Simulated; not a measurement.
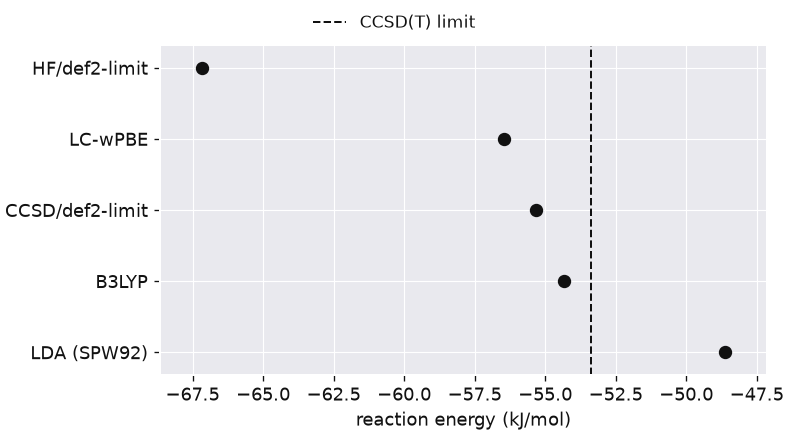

Electronic reaction energy of C₂H₇BZn (C[B](C)[ZnH]) + NH₃ (N) → ZnNH₃ ([NH2][ZnH]) + C₂H₇B (CBC) (SMILES in brackets) at several levels (functionals in def2-TZVPP unless a basis is named), isolated molecules at PBE0-D4 triple-zeta geometries, minima by their frequencies, no zero-point or thermal terms. The line is frozen-core CCSD(T) at the basis limit (MP2 extrapolated from triple and quadruple zeta, plus CCSD(T) less MP2 in a smaller set). Choice of cores on heavy atoms: Zn/Cu 3s3p.

Q: Which level comes closest to the line (CCSD(T) limit), and which misses most?

A: Closest B3LYP (−54.3 kJ/mol), against −53.4 kJ/mol; farthest HF/def2-limit (−67.2 kJ/mol).

Q: Give the values.

A:
```csv
level,kJ/mol,less CCSD(T) limit
HF/def2-limit,−67.2,−13.8
LC-wPBE,−56.5,−3.1
CCSD/def2-limit,−55.3,−2.0
B3LYP,−54.3,−1.0
LDA (SPW92),−48.6,4.8
CCSD(T) limit,−53.4,0.0
```

Known limits of this run: no scalar relativity up to krypton.
